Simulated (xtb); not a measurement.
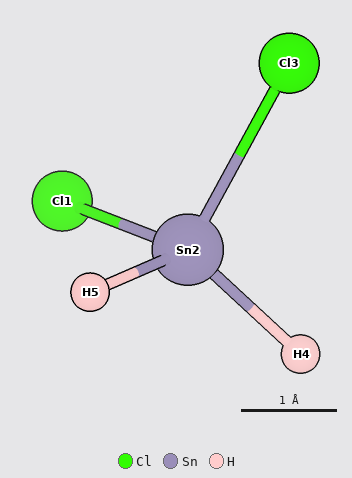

**Figure 1.** The structure (ball-and-stick view, seen at a tilt; atoms are numbered from 1 in the order of the input). Sticks mark near contacts.

Run report: SnH2Cl2, single-point calculation

SnH2Cl2, SMILES [Cl][SnH2][Cl], computed with GFN1-xTB (xtb 6.7.1 later snapshot).

The geometry comes from this level: PBE0-D4/def2-TZVP.

Input file (mol.coord):
```
$coord
     -3.392625311541     -0.616428661853      2.279954569361  cl
      0.363583306378     -0.194452818224      0.072943428411  sn
     -0.473187421606      2.448140194453     -3.314390649981  cl
      1.137993072250     -3.073261596479     -1.100009577145  h
      2.458533688138      1.296919039331      1.983078595182  h
$end
```

File xcontrol:
```
$chrg 0
$spin 0
$scc
   temp=20000
$end
```

Launch command:
```bash
xtb mol.coord -I xcontrol --gfn 1 > run.log 2> xtb.err
```

Log:
```
* xtb version 6.7.1
   ID    Z sym.   atoms
    1   17 cl     1, 3
    2   50 sn     2
    3    1 h      4, 5

           -------------------------------------------------
          |                Calculation Setup                |
           -------------------------------------------------

          program call               : xtb mol.coord -I xcontrol --gfn 1
          coordinate file            : mol.coord
          omp threads                :                     1

           -------------------------------------------------
          |                 G F N 1 - x T B                 |
           -------------------------------------------------

      * Hamiltonian:
        H0-scaling (s, p, d)           1.850000    2.250000    2.000000
        zeta-weighting                 0.000000
      * Dispersion:
        s8                             2.400000
        a1                             0.630000
        a2                             5.000000
        s9                             0.000000
      * Repulsion:
        kExp                           1.500000
        rExp                           1.000000
      * Coulomb:
        alpha                          2.000000
        third order                    atomic
        anisotropic                    false
      * Halogen bond correction:
        rad-scale                      1.300000
        damping                        0.440000

          ...................................................
          :                      SETUP                      :
          :.................................................:
          :  # basis functions                  34          :
          :  # atomic orbitals                  31          :
          :  # shells                           13          :
          :  # electrons                        20          :
          :  # halogen bonds                     0          :
          :  max. iterations                   250          :
          :  Hamiltonian                  GFN1-xTB          :
          :  restarted?                      false          :
          :  GBSA solvation                  false          :
          :  PC potential                    false          :
          :  electronic temp.        20000.0000000     K    :
          :  accuracy                    1.0000000          :
          :  -> integral cutoff          0.2500000E+02      :
          :  -> integral neglect         0.1000000E-07      :
          :  -> SCF convergence          0.1000000E-05 Eh   :
          :  -> wf. convergence          0.2000000E-04 e    :
          :  Broyden damping             0.4000000          :
          :  net charge                          0          :
          :  unpaired electrons                  0          :
          ...................................................

 iter      E             dE          RMSdq      gap      omega  full diag
   1    -12.2216835 -0.122217E+02  0.441E+00    5.15       0.0  T
   2    -12.2902804 -0.685969E-01  0.179E+00    5.48       1.0  T
   3    -12.2942143 -0.393386E-02  0.951E-01    5.46       1.0  T
   4    -12.2942392 -0.248954E-04  0.951E-02    5.47       1.0  T
   5    -12.2942477 -0.853231E-05  0.139E-02    5.47       3.2  T
   6    -12.2942478 -0.631656E-07  0.576E-03    5.47       7.8  T
   7    -12.2942478 -0.114771E-07  0.107E-04    5.47     419.2  T
   8    -12.2942478 -0.233857E-10  0.228E-05    5.47    1962.0  T

   *** convergence criteria satisfied after 8 iterations ***

         #    Occupation            Energy/Eh            Energy/eV
      -------------------------------------------------------------
         1        1.9999           -0.9328258             -25.3835
       ...           ...                  ...                  ...
         4        1.8821           -0.4904859             -13.3468
         5        1.8734           -0.4856666             -13.2157
         6        1.8728           -0.4853622             -13.2074
         7        1.8235           -0.4629264             -12.5969
         8        1.8158           -0.4599256             -12.5152
         9        1.8119           -0.4584955             -12.4763
        10        1.7851           -0.4490946             -12.2205 (HOMO)
        11        0.5160           -0.2481013              -6.7512 (LUMO)
        12        0.1625           -0.1614049              -4.3921
        13        0.1357           -0.1490765              -4.0566
        14        0.0595           -0.0942863              -2.5657
        15        0.0424           -0.0723459              -1.9686
       ...           ...                  ...                  ...
        31                          1.1902248              32.3877
      -------------------------------------------------------------
                  HL-Gap            0.2009934 Eh            5.4693 eV
             Fermi-level           -0.3150149 Eh           -8.5720 eV

 SCC (total)                   0 d,  0 h,  0 min,  0.004 sec
 SCC setup                      ...        0 min,  0.000 sec (  1.292%)
 Dispersion                     ...        0 min,  0.000 sec (  0.439%)
 classical contributions        ...        0 min,  0.000 sec (  0.088%)
 integral evaluation            ...        0 min,  0.001 sec ( 26.175%)
 iterations                     ...        0 min,  0.001 sec ( 34.490%)
 molecular gradient             ...        0 min,  0.001 sec ( 35.089%)
 printout                       ...        0 min,  0.000 sec (  2.165%)

         :::::::::::::::::::::::::::::::::::::::::::::::::::::
         ::                     SUMMARY                     ::
         :::::::::::::::::::::::::::::::::::::::::::::::::::::
         :: total energy             -12.280851370537 Eh    ::
         :: gradient norm              0.085864635410 Eh/a0 ::
         :: HOMO-LUMO gap              5.469308086074 eV    ::
         ::.................................................::
         :: SCC energy               -12.294247787903 Eh    ::
         :: -> electrostatic           0.001116473538 Eh    ::
         :: repulsion energy           0.015144569652 Eh    ::
         :: dispersion energy         -0.001748152286 Eh    ::
         :: halogen bond corr.         0.000000000000 Eh    ::
         :: add. restraining           0.000000000000 Eh    ::
         :: total charge               0.000000000079 e     ::
         :::::::::::::::::::::::::::::::::::::::::::::::::::::

           -------------------------------------------------
          |                Property Printout                |
           -------------------------------------------------

    * Orbital Energies and Occupations

         #    Occupation            Energy/Eh            Energy/eV
      -------------------------------------------------------------
         1        1.9999           -0.9328258             -25.3835
         2        1.9998           -0.8882724             -24.1711
         3        1.9996           -0.8549294             -23.2638
         4        1.8821           -0.4904859             -13.3468
         5        1.8734           -0.4856666             -13.2157
         6        1.8728           -0.4853622             -13.2074
         7        1.8235           -0.4629264             -12.5969
         8        1.8158           -0.4599256             -12.5152
         9        1.8119           -0.4584955             -12.4763
        10        1.7851           -0.4490946             -12.2205 (HOMO)
        11        0.5160           -0.2481013              -6.7512 (LUMO)
        12        0.1625           -0.1614049              -4.3921
        13        0.1357           -0.1490765              -4.0566
        14        0.0595           -0.0942863              -2.5657
        15        0.0424           -0.0723459              -1.9686
        16        0.0373           -0.0640015              -1.7416
        17        0.0253           -0.0390425              -1.0624
        18        0.0241           -0.0360198              -0.9801
        19        0.0203           -0.0249573              -0.6791
        20        0.0201           -0.0243341              -0.6622
        21        0.0200           -0.0240475              -0.6544
       ...           ...                  ...                  ...
        31                          1.1902248              32.3877
      -------------------------------------------------------------
                  HL-Gap            0.2009934 Eh            5.4693 eV
             Fermi-level           -0.3150149 Eh           -8.5720 eV

  Mulliken/CM5 charges         n(s)   n(p)   n(d)
     1     -0.04140 -0.04849   1.951  4.965  0.125
     2      0.05972 -0.02321   1.906  1.606  0.428
     3     -0.04139 -0.04848   1.951  4.965  0.125
     4      0.01152  0.06007   0.988  0.000  0.000
     5      0.01155  0.06012   0.988  0.000  0.000

Wiberg/Mayer (AO) data.
largest (>0.10) Wiberg bond orders for each atom

 ---------------------------------------------------------------------------
     #   Z sym  total        # sym  WBO       # sym  WBO       # sym  WBO
 ---------------------------------------------------------------------------
     1  17      0.785 --     2      0.665
     2  50      2.418 --     3      0.665     1      0.665     5      0.544
                             4      0.544
     3  17      0.785 --     2      0.665
     4   1      0.710 --     2      0.544
     5   1      0.710 --     2      0.544
 ---------------------------------------------------------------------------

Topologies differ in total number of bonds
Writing topology from bond orders to xtbtopo.mol

 dipole moment from electron density (au)
     X       Y       Z
   0.4204  -0.2031   0.1081  total (Debye):    1.218

           -------------------------------------------------
          | TOTAL ENERGY              -12.280851370537 Eh   |
          | GRADIENT NORM               0.085864635410 Eh/α |
          | HOMO-LUMO GAP               5.469308086074 eV   |
           -------------------------------------------------

------------------------------------------------------------------------
------------------------------------------------------------------------
 total:
 *  cpu-time:     0 d,  0 h,  0 min,  0.007 sec
 * ratio c/w:     1.000 speedup
 SCF:
 *  cpu-time:     0 d,  0 h,  0 min,  0.004 sec
 * ratio c/w:     1.000 speedup
```

Standard error:
```
normal termination of xtb
```

Results in brief:

| quantity | value |
| --- | --- |
| outcome | converged |
| electrons treated | 20 |
| total energy | −12.280851 hartree |
| dispersion energy | −0.001748 hartree |
| basis functions | 34 |
| HOMO | −12.22 eV |
| LUMO | −6.75 eV |
| dipole moment | 1.22 D |
| hardware | 1 thread of Arm Neoverse V2, 128 GiB of memory available, shared host |
| peak memory | 0.08 GiB |

Settings chosen away from the usual ones: method = gfn1-xtb; task = energy; x = {"etemp": 20000}. These settings are looser than, or depart from, a standard set-up, so the numbers are not reference values for this system.
